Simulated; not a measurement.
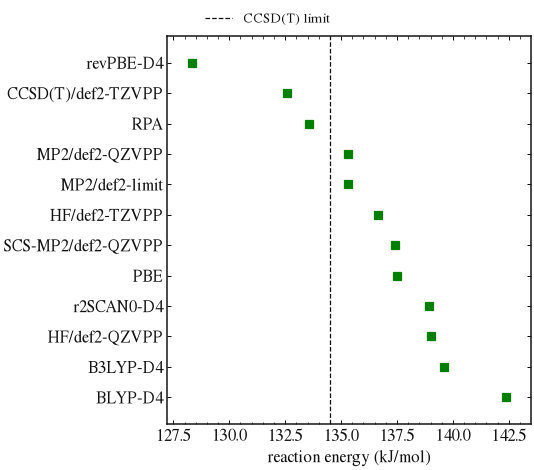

Electronic reaction energy of AlSi₂H₄F (F[SiH]1[AlH][SiH2]1) + CH₄ (C) → CH₇AlSi₂ (C[SiH]1[AlH][SiH2]1) + HF (F) (SMILES in brackets) at several levels (functionals in def2-TZVPP unless a basis is named), isolated molecules at PBE0-D4 triple-zeta geometries, minima by their frequencies, no zero-point or thermal terms. The line is frozen-core CCSD(T) at the basis limit (MP2 extrapolated from triple and quadruple zeta, plus CCSD(T) less MP2 in a smaller set). RPA holds a correlation term that converges slowly with the basis, so part of the distance to the limit is basis error. No dispersion term is added to PBE. The distance of CCSD(T)/def2-TZVPP, MP2/def2-QZVPP and SCS-MP2/def2-QZVPP to the limit includes basis error.

What range do the values span, the line included?

Answer. From 128.3 kJ/mol (revPBE-D4) to 142.4 kJ/mol (BLYP-D4).

Give the values.

Answer.
```tsv
level	kJ/mol	less CCSD(T) limit
revPBE-D4	128.3	−6.1
CCSD(T)/def2-TZVPP	132.6	−1.9
RPA	133.6	−0.9
MP2/def2-QZVPP	135.3	0.8
MP2/def2-limit	135.3	0.8
HF/def2-TZVPP	136.7	2.2
SCS-MP2/def2-QZVPP	137.4	2.9
PBE	137.5	3.0
r2SCAN0-D4	138.9	4.4
HF/def2-QZVPP	139.0	4.5
B3LYP-D4	139.6	5.1
BLYP-D4	142.4	7.9
CCSD(T) limit	134.5	0.0
```
